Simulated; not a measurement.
**Run report: BN$_{2}$H$_{5}$ClF, molecular dynamics (part 1 of 5)**

BN$_{2}$H$_{5}$ClF, computed with RKS PBE0-D4/def2-SVP.

It belongs to a series of runs on one base structure; here: dynamics from the highest image of the converged band.

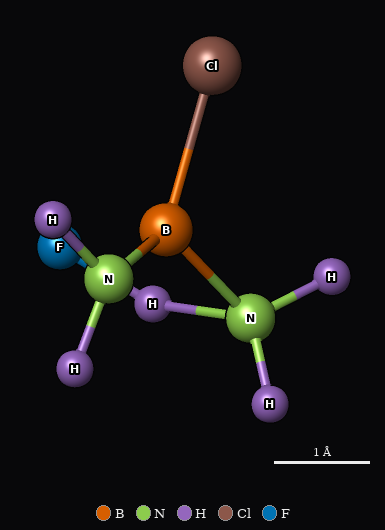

Fig. 1: The starting structure (ball-and-stick view, seen at a tilt). Bond lengths as drawn: B–Cl 1.80 Å, B–N 1.42 to 1.54 Å, F–H 1.15 Å and H–N 1.01 to 1.27 Å.

Input
```yaml
crystal:
  periodic: [false, false, false]
  atoms:
    - { symbol: B, position_ang: [-0.025172, -0.084925, 0.15689] }
    - { symbol: "N", position_ang: [-0.0155, -0.17913, 1.689549] }
    - { symbol: H, position_ang: [-0.895006, 0.039877, 2.150251] }
    - { symbol: H, position_ang: [0.74936, 0.326609, 2.128607] }
    - { symbol: Cl, position_ang: [1.459756, 0.629111, -0.558241] }
    - { symbol: "N", position_ang: [-1.263787, 0.122059, -0.501248] }
    - { symbol: H, position_ang: [-2.096902, -0.341359, -0.160452] }
    - { symbol: H, position_ang: [-1.253969, 0.178684, -1.511688] }
    - { symbol: F, position_ang: [0.356153, -1.877043, 0.292674] }
    - { symbol: H, position_ang: [0.231866, -1.369983, 1.322359] }
basis:
  gaussian: { orbitals: def2-SVP }
hamiltonian:
  xc: pbe0
  dispersion: d4
md:
  timestep: 0.5
  n_steps: 200
  ensemble: nve
  temperature: 300.0
  initial_velocities: maxwell_boltzmann
  seed: 8155
```

Run on 2 threads of Intel Xeon (Granite Rapids), 32 GiB of memory available, shared host.

Run as:
```bash
dft run input.yaml --threads 2 --pin off --max-ram 3072MiB --backend cpu --events-out ev --progress --plain --runs-dir out
```

The program's output
```
Engine: dft, x86_64-unknown-linux-gnu
Functional definition: PBE0
  parameter a = 0.25
  parameter kappa = 0.804
  parameter beta = 0.06672455060314922
  exchange = (1 - a)*pbe_x(kappa = kappa, mu = beta*pi^2/3) + a*exact_x
  correlation = pbe_c(beta = beta)
1073 factors; integrals over basis functions are off by at most 5.3e-4 eV
mean field evaluation 1: about -18953.0834 eV, gradient 6.3e1 eV
mean field evaluation 2: about -18949.1722 eV, gradient 7.6e1 eV
mean field evaluation 4: about -18960.6465 eV, gradient 2.5e0 eV
mean field evaluation 8: about -18960.7138 eV, gradient 1.9e-1 eV
mean field evaluation 16: about -18960.7138 eV, gradient 8.1e-5 eV
mean field -18960.71383337 eV, -696.7933813430 hartree, gradient 8.1e-5 eV, S^2 0.000000; 0 other end points of the search recorded, 0 dependent functions left out
the calculation of the forces begins
reference -18960.71385567 eV, -696.7933821623 hartree; 25, 25 occupied and 74, 74 virtual orbitals, 1073 factors
md step     0: t =     0.00 fs  T =   300.0 K  F+E_penalty+E_count = -18960.87704866 eV  E_kin = 0.310224 eV  conserved = -18960.56682466 eV  (26 SCF iters)
these checks for a lower state are left out or cut short: starts, cluster_reference, orbital_swaps, neighbouring_geometries, increment
1073 factors; integrals over basis functions are off by at most 5.3e-4 eV
mean field -18960.70852124 eV, -696.7931861257 hartree, gradient 1.4e-5 eV, S^2 0.000000; 0 other end points of the search recorded, 0 dependent functions left out
the calculation of the forces begins
reference -18960.70854359 eV, -696.7931869472 hartree; 25, 25 occupied and 74, 74 virtual orbitals, 1073 factors
md step     1: t =     0.50 fs  T =   294.9 K  F+E_penalty+E_count = -18960.87164583 eV  E_kin = 0.304915 eV  conserved = -18960.56673089 eV  (32 SCF iters, 3 dispersion substeps)
[... from here on the SCF iterations and repeated set-up lines of each step are left out, up to the last step ...]
md step     2: t =     1.00 fs  T =   280.6 K  F+E_penalty+E_count = -18960.85669688 eV  E_kin = 0.290190 eV  conserved = -18960.56650642 eV  (32 SCF iters, 3 dispersion substeps)
md step     3: t =     1.50 fs  T =   260.6 K  F+E_penalty+E_count = -18960.83567569 eV  E_kin = 0.269434 eV  conserved = -18960.56624216 eV  (31 SCF iters, 3 dispersion substeps)
md step     4: t =     2.00 fs  T =   238.5 K  F+E_penalty+E_count = -18960.81269886 eV  E_kin = 0.246666 eV  conserved = -18960.56603274 eV  (31 SCF iters, 3 dispersion substeps)
md step     5: t =     2.50 fs  T =   217.7 K  F+E_penalty+E_count = -18960.79105828 eV  E_kin = 0.225122 eV  conserved = -18960.56593581 eV  (31 SCF iters, 3 dispersion substeps)
md step     6: t =     3.00 fs  T =   199.6 K  F+E_penalty+E_count = -18960.77230789 eV  E_kin = 0.206352 eV  conserved = -18960.56595554 eV  (31 SCF iters, 3 dispersion substeps)
md step     7: t =     3.50 fs  T =   183.9 K  F+E_penalty+E_count = -18960.75617679 eV  E_kin = 0.190126 eV  conserved = -18960.56605086 eV  (32 SCF iters, 3 dispersion substeps)
md step     8: t =     4.00 fs  T =   169.3 K  F+E_penalty+E_count = -18960.74119998 eV  E_kin = 0.175042 eV  conserved = -18960.56615750 eV  (31 SCF iters, 3 dispersion substeps)
md step     9: t =     4.50 fs  T =   154.3 K  F+E_penalty+E_count = -18960.72572432 eV  E_kin = 0.159511 eV  conserved = -18960.56621299 eV  (31 SCF iters, 3 dispersion substeps)
md step    10: t =     5.00 fs  T =   138.0 K  F+E_penalty+E_count = -18960.70890680 eV  E_kin = 0.142732 eV  conserved = -18960.56617434 eV  (32 SCF iters, 3 dispersion substeps)
md step    11: t =     5.50 fs  T =   121.2 K  F+E_penalty+E_count = -18960.69139323 eV  E_kin = 0.125359 eV  conserved = -18960.56603417 eV  (24 SCF iters, 3 dispersion substeps)
md step    12: t =     6.00 fs  T =   106.0 K  F+E_penalty+E_count = -18960.67541243 eV  E_kin = 0.109580 eV  conserved = -18960.56583287 eV  (25 SCF iters, 3 dispersion substeps)
md step    13: t =     6.50 fs  T =    95.2 K  F+E_penalty+E_count = -18960.66411342 eV  E_kin = 0.098458 eV  conserved = -18960.56565508 eV  (24 SCF iters, 3 dispersion substeps)
md step    14: t =     7.00 fs  T =    91.5 K  F+E_penalty+E_count = -18960.66024452 eV  E_kin = 0.094650 eV  conserved = -18960.56559429 eV  (25 SCF iters, 3 dispersion substeps)
md step    15: t =     7.50 fs  T =    95.8 K  F+E_penalty+E_count = -18960.66472245 eV  E_kin = 0.099023 eV  conserved = -18960.56569907 eV  (23 SCF iters, 3 dispersion substeps)
md step    16: t =     8.00 fs  T =   106.4 K  F+E_penalty+E_count = -18960.67590950 eV  E_kin = 0.109974 eV  conserved = -18960.56593503 eV  (24 SCF iters, 3 dispersion substeps)
md step    17: t =     8.50 fs  T =   119.9 K  F+E_penalty+E_count = -18960.69014775 eV  E_kin = 0.123949 eV  conserved = -18960.56619869 eV  (25 SCF iters, 3 dispersion substeps)
md step    18: t =     9.00 fs  T =   132.4 K  F+E_penalty+E_count = -18960.70333486 eV  E_kin = 0.136958 eV  conserved = -18960.56637680 eV  (28 SCF iters, 3 dispersion substeps)
md step    19: t =     9.50 fs  T =   141.4 K  F+E_penalty+E_count = -18960.71265967 eV  E_kin = 0.146252 eV  conserved = -18960.56640755 eV  (32 SCF iters, 3 dispersion substeps)
md step    20: t =    10.00 fs  T =   146.3 K  F+E_penalty+E_count = -18960.71757012 eV  E_kin = 0.151264 eV  conserved = -18960.56630563 eV  (31 SCF iters, 3 dispersion substeps)
md step    21: t =    10.50 fs  T =   148.4 K  F+E_penalty+E_count = -18960.71957820 eV  E_kin = 0.153435 eV  conserved = -18960.56614313 eV  (32 SCF iters, 3 dispersion substeps)
md step    22: t =    11.00 fs  T =   150.1 K  F+E_penalty+E_count = -18960.72117367 eV  E_kin = 0.155168 eV  conserved = -18960.56600534 eV  (32 SCF iters, 3 dispersion substeps)
md step    23: t =    11.50 fs  T =   153.3 K  F+E_penalty+E_count = -18960.72451225 eV  E_kin = 0.158563 eV  conserved = -18960.56594929 eV  (32 SCF iters, 3 dispersion substeps)
md step    24: t =    12.00 fs  T =   159.1 K  F+E_penalty+E_count = -18960.73051640 eV  E_kin = 0.164531 eV  conserved = -18960.56598502 eV  (32 SCF iters, 3 dispersion substeps)
md step    25: t =    12.50 fs  T =   166.9 K  F+E_penalty+E_count = -18960.73868656 eV  E_kin = 0.172603 eV  conserved = -18960.56608385 eV  (32 SCF iters, 3 dispersion substeps)
md step    26: t =    13.00 fs  T =   175.4 K  F+E_penalty+E_count = -18960.74752550 eV  E_kin = 0.181327 eV  conserved = -18960.56619844 eV  (32 SCF iters, 3 dispersion substeps)
md step    27: t =    13.50 fs  T =   182.8 K  F+E_penalty+E_count = -18960.75527409 eV  E_kin = 0.188993 eV  conserved = -18960.56628110 eV  (32 SCF iters, 3 dispersion substeps)
md step    28: t =    14.00 fs  T =   188.0 K  F+E_penalty+E_count = -18960.76066867 eV  E_kin = 0.194374 eV  conserved = -18960.56629505 eV  (31 SCF iters, 3 dispersion substeps)
md step    29: t =    14.50 fs  T =   190.8 K  F+E_penalty+E_count = -18960.76352571 eV  E_kin = 0.197302 eV  conserved = -18960.56622322 eV  (31 SCF iters, 3 dispersion substeps)
md step    30: t =    15.00 fs  T =   192.4 K  F+E_penalty+E_count = -18960.76499681 eV  E_kin = 0.198917 eV  conserved = -18960.56607948 eV  (31 SCF iters, 3 dispersion substeps)
md step    31: t =    15.50 fs  T =   194.8 K  F+E_penalty+E_count = -18960.76732777 eV  E_kin = 0.201413 eV  conserved = -18960.56591521 eV  (32 SCF iters, 3 dispersion substeps)
md step    32: t =    16.00 fs  T =   200.4 K  F+E_penalty+E_count = -18960.77304791 eV  E_kin = 0.207241 eV  conserved = -18960.56580652 eV  (32 SCF iters, 3 dispersion substeps)
md step    33: t =    16.50 fs  T =   210.8 K  F+E_penalty+E_count = -18960.78381298 eV  E_kin = 0.217998 eV  conserved = -18960.56581537 eV  (31 SCF iters, 3 dispersion substeps)
md step    34: t =    17.00 fs  T =   225.8 K  F+E_penalty+E_count = -18960.79948650 eV  E_kin = 0.233540 eV  conserved = -18960.56594688 eV  (32 SCF iters, 3 dispersion substeps)
md step    35: t =    17.50 fs  T =   243.6 K  F+E_penalty+E_count = -18960.81808963 eV  E_kin = 0.251953 eV  conserved = -18960.56613666 eV  (32 SCF iters, 3 dispersion substeps)
md step    36: t =    18.00 fs  T =   261.6 K  F+E_penalty+E_count = -18960.83677871 eV  E_kin = 0.270491 eV  conserved = -18960.56628809 eV  (27 SCF iters, 3 dispersion substeps)
md step    37: t =    18.50 fs  T =   277.5 K  F+E_penalty+E_count = -18960.85330062 eV  E_kin = 0.286970 eV  conserved = -18960.56633111 eV  (32 SCF iters, 3 dispersion substeps)
md step    38: t =    19.00 fs  T =   290.9 K  F+E_penalty+E_count = -18960.86704607 eV  E_kin = 0.300785 eV  conserved = -18960.56626150 eV  (32 SCF iters, 3 dispersion substeps)
md step    39: t =    19.50 fs  T =   302.7 K  F+E_penalty+E_count = -18960.87912297 eV  E_kin = 0.312989 eV  conserved = -18960.56613371 eV  (32 SCF iters, 3 dispersion substeps)
md step    40: t =    20.00 fs  T =   314.8 K  F+E_penalty+E_count = -18960.89154290 eV  E_kin = 0.325523 eV  conserved = -18960.56601974 eV  (31 SCF iters, 3 dispersion substeps)
md step    41: t =    20.50 fs  T =   328.9 K  F+E_penalty+E_count = -18960.90611846 eV  E_kin = 0.340150 eV  conserved = -18960.56596836 eV  (31 SCF iters, 3 dispersion substeps)
md step    42: t =    21.00 fs  T =   345.9 K  F+E_penalty+E_count = -18960.92369666 eV  E_kin = 0.357709 eV  conserved = -18960.56598772 eV  (30 SCF iters, 3 dispersion substeps)
md step    43: t =    21.50 fs  T =   365.5 K  F+E_penalty+E_count = -18960.94400580 eV  E_kin = 0.377951 eV  conserved = -18960.56605502 eV  (31 SCF iters, 3 dispersion substeps)
md step    44: t =    22.00 fs  T =   386.7 K  F+E_penalty+E_count = -18960.96599136 eV  E_kin = 0.399855 eV  conserved = -18960.56613683 eV  (31 SCF iters, 3 dispersion substeps)
md step    45: t =    22.50 fs  T =   408.2 K  F+E_penalty+E_count = -18960.98834967 eV  E_kin = 0.422148 eV  conserved = -18960.56620128 eV  (31 SCF iters, 3 dispersion substeps)
md step    46: t =    23.00 fs  T =   429.2 K  F+E_penalty+E_count = -18961.01005414 eV  E_kin = 0.443833 eV  conserved = -18960.56622136 eV  (31 SCF iters, 3 dispersion substeps)
md step    47: t =    23.50 fs  T =   449.3 K  F+E_penalty+E_count = -18961.03080699 eV  E_kin = 0.464632 eV  conserved = -18960.56617496 eV  (30 SCF iters, 3 dispersion substeps)
md step    48: t =    24.00 fs  T =   469.3 K  F+E_penalty+E_count = -18961.05138406 eV  E_kin = 0.485330 eV  conserved = -18960.56605419 eV  (30 SCF iters, 3 dispersion substeps)
md step    49: t =    24.50 fs  T =   491.1 K  F+E_penalty+E_count = -18961.07373488 eV  E_kin = 0.507856 eV  conserved = -18960.56587932 eV  (31 SCF iters, 3 dispersion substeps)
md step    50: t =    25.00 fs  T =   517.3 K  F+E_penalty+E_count = -18961.10062671 eV  E_kin = 0.534919 eV  conserved = -18960.56570773 eV  (31 SCF iters, 3 dispersion substeps)
md step    51: t =    25.50 fs  T =   550.4 K  F+E_penalty+E_count = -18961.13473890 eV  E_kin = 0.569123 eV  conserved = -18960.56561619 eV  (31 SCF iters, 3 dispersion substeps)
md step    52: t =    26.00 fs  T =   591.7 K  F+E_penalty+E_count = -18961.17749543 eV  E_kin = 0.611837 eV  conserved = -18960.56565838 eV  (30 SCF iters, 3 dispersion substeps)
md step    53: t =    26.50 fs  T =   640.6 K  F+E_penalty+E_count = -18961.22827812 eV  E_kin = 0.662454 eV  conserved = -18960.56582455 eV  (31 SCF iters, 3 dispersion substeps)
md step    54: t =    27.00 fs  T =   694.9 K  F+E_penalty+E_count = -18961.28459680 eV  E_kin = 0.718555 eV  conserved = -18960.56604197 eV  (27 SCF iters, 3 dispersion substeps)
md step    55: t =    27.50 fs  T =   751.4 K  F+E_penalty+E_count = -18961.34319714 eV  E_kin = 0.776977 eV  conserved = -18960.56622052 eV  (30 SCF iters, 3 dispersion substeps)
md step    56: t =    28.00 fs  T =   807.6 K  F+E_penalty+E_count = -18961.40142930 eV  E_kin = 0.835121 eV  conserved = -18960.56630821 eV  (31 SCF iters, 3 dispersion substeps)
md step    57: t =    28.50 fs  T =   862.3 K  F+E_penalty+E_count = -18961.45805066 eV  E_kin = 0.891735 eV  conserved = -18960.56631556 eV  (30 SCF iters, 3 dispersion substeps)
md step    58: t =    29.00 fs  T =   915.6 K  F+E_penalty+E_count = -18961.51308698 eV  E_kin = 0.946789 eV  conserved = -18960.56629790 eV  (30 SCF iters, 3 dispersion substeps)
md step    59: t =    29.50 fs  T =   967.7 K  F+E_penalty+E_count = -18961.56700516 eV  E_kin = 1.000691 eV  conserved = -18960.56631432 eV  (30 SCF iters, 3 dispersion substeps)
md step    60: t =    30.00 fs  T =  1018.7 K  F+E_penalty+E_count = -18961.61979393 eV  E_kin = 1.053396 eV  conserved = -18960.56639812 eV  (30 SCF iters, 3 dispersion substeps)
md step    61: t =    30.50 fs  T =  1067.5 K  F+E_penalty+E_count = -18961.67042864 eV  E_kin = 1.103880 eV  conserved = -18960.56654847 eV  (30 SCF iters, 3 dispersion substeps)
md step    62: t =    31.00 fs  T =  1112.2 K  F+E_penalty+E_count = -18961.71685201 eV  E_kin = 1.150109 eV  conserved = -18960.56674320 eV  (30 SCF iters, 3 dispersion substeps)
md step    63: t =    31.50 fs  T =  1150.2 K  F+E_penalty+E_count = -18961.75630626 eV  E_kin = 1.189354 eV  conserved = -18960.56695249 eV  (30 SCF iters, 3 dispersion substeps)
md step    64: t =    32.00 fs  T =  1178.5 K  F+E_penalty+E_count = -18961.78580447 eV  E_kin = 1.218658 eV  conserved = -18960.56714691 eV  (30 SCF iters, 3 dispersion substeps)
md step    65: t =    32.50 fs  T =  1194.6 K  F+E_penalty+E_count = -18961.80262900 eV  E_kin = 1.235334 eV  conserved = -18960.56729461 eV  (30 SCF iters, 3 dispersion substeps)
md step    66: t =    33.00 fs  T =  1196.7 K  F+E_penalty+E_count = -18961.80485302 eV  E_kin = 1.237489 eV  conserved = -18960.56736365 eV  (31 SCF iters, 3 dispersion substeps)
md step    67: t =    33.50 fs  T =  1184.1 K  F+E_penalty+E_count = -18961.79183845 eV  E_kin = 1.224506 eV  conserved = -18960.56733271 eV  (30 SCF iters, 3 dispersion substeps)
md step    68: t =    34.00 fs  T =  1157.9 K  F+E_penalty+E_count = -18961.76454106 eV  E_kin = 1.197334 eV  conserved = -18960.56720753 eV  (30 SCF iters, 3 dispersion substeps)
md step    69: t =    34.50 fs  T =  1120.2 K  F+E_penalty+E_count = -18961.72538640 eV  E_kin = 1.158359 eV  conserved = -18960.56702709 eV  (30 SCF iters, 3 dispersion substeps)
md step    70: t =    35.00 fs  T =  1074.2 K  F+E_penalty+E_count = -18961.67765624 eV  E_kin = 1.110812 eV  conserved = -18960.56684414 eV  (30 SCF iters, 3 dispersion substeps)
md step    71: t =    35.50 fs  T =  1023.1 K  F+E_penalty+E_count = -18961.62469462 eV  E_kin = 1.058008 eV  conserved = -18960.56668636 eV  (30 SCF iters, 3 dispersion substeps)
md step    72: t =    36.00 fs  T =   969.9 K  F+E_penalty+E_count = -18961.56948290 eV  E_kin = 1.002948 eV  conserved = -18960.56653448 eV  (26 SCF iters, 3 dispersion substeps)
md step    73: t =    36.50 fs  T =   917.3 K  F+E_penalty+E_count = -18961.51489880 eV  E_kin = 0.948558 eV  conserved = -18960.56634041 eV  (30 SCF iters, 3 dispersion substeps)
md step    74: t =    37.00 fs  T =   868.7 K  F+E_penalty+E_count = -18961.46439589 eV  E_kin = 0.898323 eV  conserved = -18960.56607337 eV  (30 SCF iters, 3 dispersion substeps)
md step    75: t =    37.50 fs  T =   828.4 K  F+E_penalty+E_count = -18961.42242654 eV  E_kin = 0.856669 eV  conserved = -18960.56575787 eV  (30 SCF iters, 3 dispersion substeps)
md step    76: t =    38.00 fs  T =   801.3 K  F+E_penalty+E_count = -18961.39406457 eV  E_kin = 0.828594 eV  conserved = -18960.56547075 eV  (30 SCF iters, 3 dispersion substeps)
md step    77: t =    38.50 fs  T =   791.6 K  F+E_penalty+E_count = -18961.38385884 eV  E_kin = 0.818555 eV  conserved = -18960.56530353 eV  (30 SCF iters, 3 dispersion substeps)
md step    78: t =    39.00 fs  T =   801.8 K  F+E_penalty+E_count = -18961.39446687 eV  E_kin = 0.829149 eV  conserved = -18960.56531802 eV  (30 SCF iters, 3 dispersion substeps)
md step    79: t =    39.50 fs  T =   831.8 K  F+E_penalty+E_count = -18961.42572206 eV  E_kin = 0.860199 eV  conserved = -18960.56552287 eV  (30 SCF iters, 3 dispersion substeps)
md step    80: t =    40.00 fs  T =   878.7 K  F+E_penalty+E_count = -18961.47448231 eV  E_kin = 0.908602 eV  conserved = -18960.56588024 eV  (30 SCF iters, 3 dispersion substeps)
md step    81: t =    40.50 fs  T =   936.9 K  F+E_penalty+E_count = -18961.53518783 eV  E_kin = 0.968862 eV  conserved = -18960.56632601 eV  (30 SCF iters, 3 dispersion substeps)
md step    82: t =    41.00 fs  T =  1000.0 K  F+E_penalty+E_count = -18961.60083308 eV  E_kin = 1.034044 eV  conserved = -18960.56678884 eV  (30 SCF iters, 3 dispersion substeps)
md step    83: t =    41.50 fs  T =  1060.7 K  F+E_penalty+E_count = -18961.66407158 eV  E_kin = 1.096872 eV  conserved = -18960.56719983 eV  (30 SCF iters, 3 dispersion substeps)
md step    84: t =    42.00 fs  T =  1112.9 K  F+E_penalty+E_count = -18961.71829542 eV  E_kin = 1.150797 eV  conserved = -18960.56749826 eV  (29 SCF iters, 3 dispersion substeps)
md step    85: t =    42.50 fs  T =  1151.7 K  F+E_penalty+E_count = -18961.75859003 eV  E_kin = 1.190950 eV  conserved = -18960.56764039 eV  (29 SCF iters, 3 dispersion substeps)
md step    86: t =    43.00 fs  T =  1174.8 K  F+E_penalty+E_count = -18961.78241533 eV  E_kin = 1.214801 eV  conserved = -18960.56761451 eV  (29 SCF iters, 3 dispersion substeps)
md step    87: t =    43.50 fs  T =  1182.0 K  F+E_penalty+E_count = -18961.78978618 eV  E_kin = 1.222333 eV  conserved = -18960.56745317 eV  (29 SCF iters, 3 dispersion substeps)
md step    88: t =    44.00 fs  T =  1175.5 K  F+E_penalty+E_count = -18961.78278226 eV  E_kin = 1.215556 eV  conserved = -18960.56722628 eV  (30 SCF iters, 3 dispersion substeps)
md step    89: t =    44.50 fs  T =  1158.0 K  F+E_penalty+E_count = -18961.76450691 eV  E_kin = 1.197499 eV  conserved = -18960.56700826 eV  (30 SCF iters, 3 dispersion substeps)
md step    90: t =    45.00 fs  T =  1132.6 K  F+E_penalty+E_count = -18961.73799031 eV  E_kin = 1.171155 eV  conserved = -18960.56683532 eV  (27 SCF iters, 3 dispersion substeps)
md step    91: t =    45.50 fs  T =  1101.4 K  F+E_penalty+E_count = -18961.70564602 eV  E_kin = 1.138954 eV  conserved = -18960.56669213 eV  (30 SCF iters, 3 dispersion substeps)
md step    92: t =    46.00 fs  T =  1066.6 K  F+E_penalty+E_count = -18961.66949314 eV  E_kin = 1.102956 eV  conserved = -18960.56653728 eV  (30 SCF iters, 3 dispersion substeps)
md step    93: t =    46.50 fs  T =  1030.3 K  F+E_penalty+E_count = -18961.63175350 eV  E_kin = 1.065402 eV  conserved = -18960.56635107 eV  (30 SCF iters, 3 dispersion substeps)
md step    94: t =    47.00 fs  T =   995.1 K  F+E_penalty+E_count = -18961.59513442 eV  E_kin = 1.028973 eV  conserved = -18960.56616097 eV  (30 SCF iters, 3 dispersion substeps)
md step    95: t =    47.50 fs  T =   963.6 K  F+E_penalty+E_count = -18961.56242390 eV  E_kin = 0.996400 eV  conserved = -18960.56602378 eV  (30 SCF iters, 3 dispersion substeps)
md step    96: t =    48.00 fs  T =   937.7 K  F+E_penalty+E_count = -18961.53564825 eV  E_kin = 0.969664 eV  conserved = -18960.56598450 eV  (30 SCF iters, 3 dispersion substeps)
md step    97: t =    48.50 fs  T =   918.1 K  F+E_penalty+E_count = -18961.51540662 eV  E_kin = 0.949363 eV  conserved = -18960.56604397 eV  (30 SCF iters, 3 dispersion substeps)
md step    98: t =    49.00 fs  T =   903.9 K  F+E_penalty+E_count = -18961.50083689 eV  E_kin = 0.934672 eV  conserved = -18960.56616488 eV  (30 SCF iters, 3 dispersion substeps)
md step    99: t =    49.50 fs  T =   893.4 K  F+E_penalty+E_count = -18961.49015352 eV  E_kin = 0.923855 eV  conserved = -18960.56629882 eV  (30 SCF iters, 3 dispersion substeps)
md step   100: t =    50.00 fs  T =   884.8 K  F+E_penalty+E_count = -18961.48135947 eV  E_kin = 0.914946 eV  conserved = -18960.56641321 eV  (30 SCF iters, 3 dispersion substeps)
md step   101: t =    50.50 fs  T =   876.4 K  F+E_penalty+E_count = -18961.47275699 eV  E_kin = 0.906263 eV  conserved = -18960.56649394 eV  (30 SCF iters, 3 dispersion substeps)
md step   102: t =    51.00 fs  T =   867.1 K  F+E_penalty+E_count = -18961.46317391 eV  E_kin = 0.896636 eV  conserved = -18960.56653793 eV  (30 SCF iters, 3 dispersion substeps)
md step   103: t =    51.50 fs  T =   856.3 K  F+E_penalty+E_count = -18961.45202071 eV  E_kin = 0.885478 eV  conserved = -18960.56654267 eV  (30 SCF iters, 3 dispersion substeps)
```

Run time: the PBE0-D4/def2-SVP dynamics run behind this (10 atoms in its input) needed 4.3 min of wall time on 2 threads of Intel Xeon 6975P-C (Granite Rapids). The machine was shared, so the time is rough. The program was a development build.
